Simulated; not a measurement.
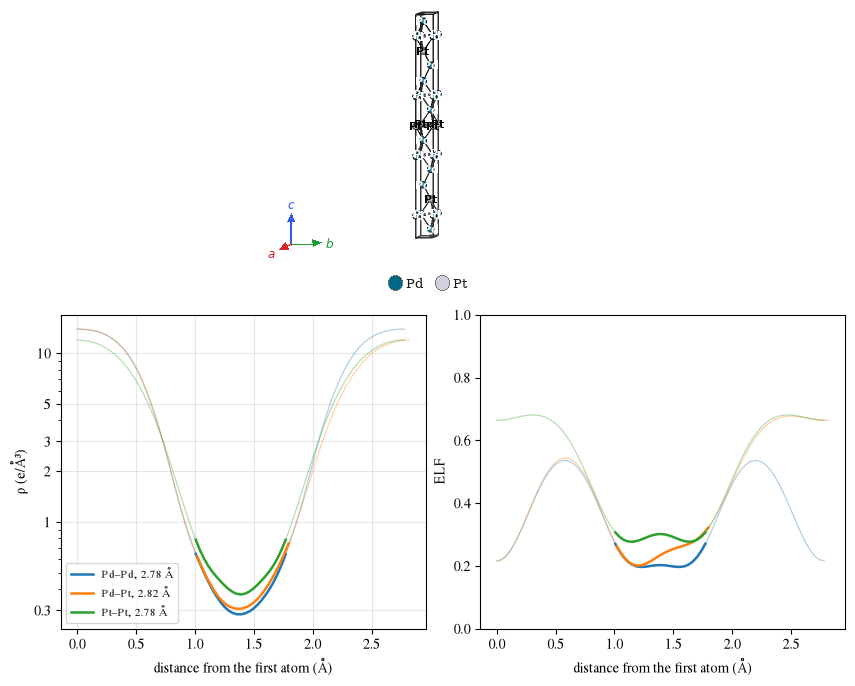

Figure. Pd$_{4}$Pt. Valence pseudo-density and ELF along straight lines between neighbouring atoms. Thin, pale parts lie inside the atomic spheres. The structure is drawn too.

Space group R-3m; a generated structure, not necessarily the stable one.

All numbers below come from an electronic-structure code, DFT PBE, spin-orbit coupling, plane waves, PAW.

In a PAW calculation such maps are meaningful between the atoms, not at the nuclei.

> What can be read from the curves?

Pd–Pd (2.78 Å): ρ is about 0.28 e/Å³ halfway; the ELF is about 0.20 at the midpoint (no localised pair shows between them).
Pd–Pt (2.82 Å): ρ is about 0.31 e/Å³ halfway; the ELF is about 0.25 at the midpoint (no shared electron pair shows on this line).
Pt–Pt (2.78 Å): ρ at the midpoint is about 0.37 e/Å³; the ELF is about 0.30 at the midpoint (no shared electron pair shows on this line).

Run time: the PBE single point with spin-orbit coupling behind this (5 atoms in its input) took 6.3 min (wall time) on one thread of Intel Xeon Platinum 8488C (Sapphire Rapids), with a peak memory of 2 GiB. The host was shared with other jobs. The program was a development build.
